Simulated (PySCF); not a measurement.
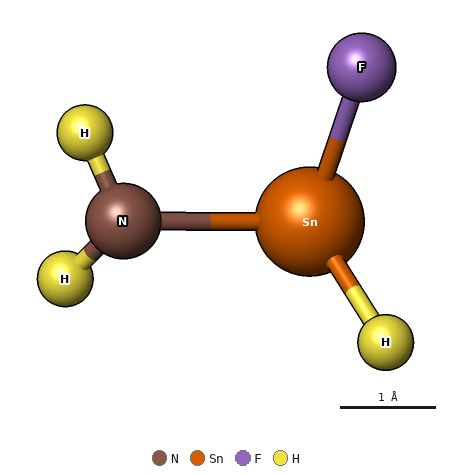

Figure 1. The input geometry (ball-and-stick view, seen on its broad side). Sticks mark near contacts.

## Excited-state calculation of SnNH3F

The run: excited-state calculation of SnNH3F, multiplicity 2. Method and program: TDA (SCAN0)/ANO-RCC-MB, UKS, sfX2C (PySCF 2.14.0).

The geometry comes from this level: PBE0-D4/def2-TZVP.

## The input (calc.py)
```python
from pyscf import gto, dft, tdscf

molecule = gto.Mole()
molecule.atom = [
    ('N', (-0.572300, 0.218600, -0.844500)),
    ('Sn', (0.196000, -0.531800, 0.883000)),
    ('F', (2.076100, -0.368700, 0.452600)),
    ('H', (-0.046400, -0.061900, -1.664800)),
    ('H', (-1.552900, 0.032100, -1.016500)),
    ('H', (-0.058500, 0.647800, 2.143900)),
]
molecule.max_memory = 1860
molecule.spin = 1
molecule.basis = 'ano-rcc-mb'
molecule.verbose = 3
molecule.build()

mf = dft.UKS(molecule)
mf.xc = 'scan0'
mf = mf.sfx2c1e()
mf.max_cycle = 100
mf.init_guess = 'vsap'
mf.kernel()

etot = mf.e_tot
print('E = %.10f Eh' % etot)

td = mf.TDA()
td.nstates = 3
td.kernel()
td.analyze()
roots = td.e * 27.211386
osc = td.oscillator_strength()
print('state   eV      nm      f')
for i, (w, f) in enumerate(zip(roots, osc), 1):
    print('%3d %9.4f %8.1f %9.5f' % (i, w, 1239.842 / w, f))
```

Run on 1 thread of Arm Neoverse V1, 24 GiB of memory available, shared host.

Run as:
```bash
OMP_NUM_THREADS=1 python calc.py
```

## The program's output
```
WARN: HOMO -0.222032627703075 >= LUMO -0.222032627703075

converged SCF energy = -6333.09945067136  <S^2> = 0.76188642  2S+1 = 2.0118513
E = -6333.0994506714 Eh
Excitation energies (eV)
[3.19491491 3.82855982 4.3592935 ]

** Excitation energies and oscillator strengths **
state   eV      nm      f
  1    3.1949    388.1   0.08801
  2    3.8286    323.8   0.00951
  3    4.3593    284.4   0.02149
```

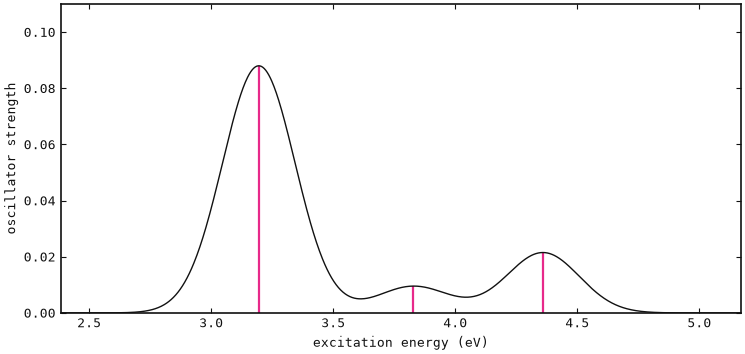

Figure 2. Computed excitations as sticks (degenerate states added up, dark ones marked on the axis), with a Gaussian envelope of 0.35 eV full width at half maximum, scaled to the tallest. Of the 3 states the lowest lies at 3.19 eV (f = 0.088); the strongest line is at 3.19 eV, or 388 nm (f = 0.088).

## Key numbers

- outcome: converged
- total energy: −6333.099451 hartree
- basis functions: 40
- ⟨S²⟩: 0.762
- dipole moment: 3.44 D
- lowest excitation: 3.19 eV
- wall time: 68 s
- peak memory: 0.38 GiB

Settings chosen away from the usual ones: tied set to false; guess set to vsap (from minao).
